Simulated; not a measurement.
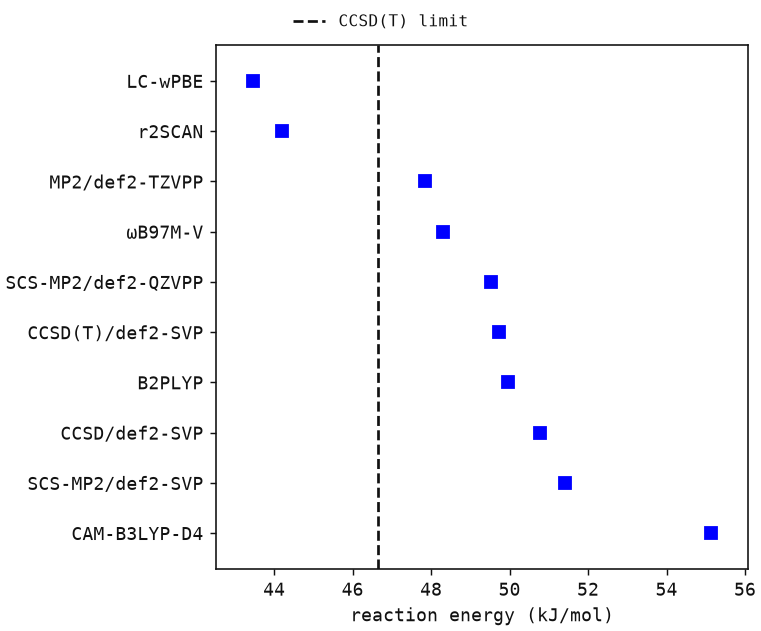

Electronic reaction energy of CH₆ClNOSi (CO[SiH](N)Cl) + H₂S (S) → SiNH₄SCl (N[SiH](S)Cl) + CH₄O (CO) (SMILES in brackets) at several levels (functionals in def2-TZVPP unless a basis is named), isolated molecules at PBE0-D4 triple-zeta geometries, minima by their frequencies, no zero-point or thermal terms. The line is frozen-core CCSD(T) at the basis limit (MP2 extrapolated from triple and quadruple zeta, plus CCSD(T) less MP2 in a smaller set). B2PLYP holds a correlation term that converges slowly with the basis, so part of the distance to the limit is basis error. No dispersion term is added to LC-wPBE, r2SCAN and B2PLYP. The distance of MP2/def2-TZVPP, SCS-MP2/def2-QZVPP, CCSD(T)/def2-SVP, CCSD/def2-SVP and SCS-MP2/def2-SVP to the limit includes basis error. The limit lies 4.3 kJ/mol from CCSD(T)/def2-TZVPP, so the line itself is uncertain by a part of that.

What do zero-point energy and temperature add?

Answer. Zero-point change 9.9 kJ/mol; at 298.15 K and 1 bar the CCSD(T) limit plus thermal terms gives an enthalpy of reaction of 54.1 and a free energy of 54.6 kJ/mol (harmonic PBE0-D4 modes, ideal gas).

Give the values.

Answer.
| level | kJ/mol | less CCSD(T) limit |
| --- | --- | --- |
| LC-wPBE | 43.5 | −3.2 |
| r2SCAN | 44.2 | −2.5 |
| MP2/def2-TZVPP | 47.9 | 1.2 |
| ωB97M-V | 48.3 | 1.6 |
| SCS-MP2/def2-QZVPP | 49.5 | 2.9 |
| CCSD(T)/def2-SVP | 49.7 | 3.1 |
| B2PLYP | 50.0 | 3.3 |
| CCSD/def2-SVP | 50.8 | 4.1 |
| SCS-MP2/def2-SVP | 51.4 | 4.7 |
| CAM-B3LYP-D4 | 55.1 | 8.5 |
| CCSD(T) limit | 46.7 | 0.0 |

Known limits of this run: one conformer of each flexible molecule.
